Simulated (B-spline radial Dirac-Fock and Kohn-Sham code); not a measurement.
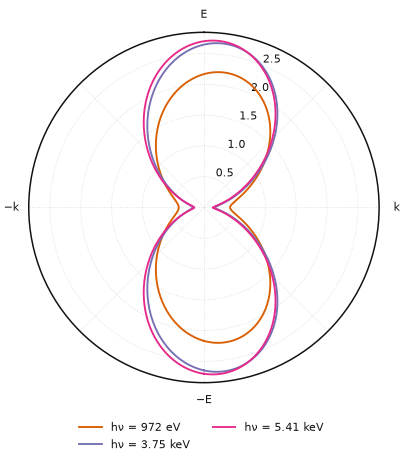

Angular distribution of photoelectrons from O1 (5s) in the plane of the polarisation E (up) and the photon direction k (right), relative to an isotropic one. Species: the ion Cf⁴⁺. Method: a Dirac–Hartree–Slater potential; 1 + βP₂(cos θ) + (δ + γ cos²θ) sin θ cos φ with E1 and E1–E2 terms (computed with a radial B-spline solver). Open shells are averaged over j.

### Is the pattern at 5.41 keV symmetric between forward and backward?

No: 45° forward of E it is 1.2 times the value 45° backward, from the non-dipole terms.

### What are β, γ and δ at 5.41 keV?

β = 1.700, γ = 0.414, δ = −0.006.
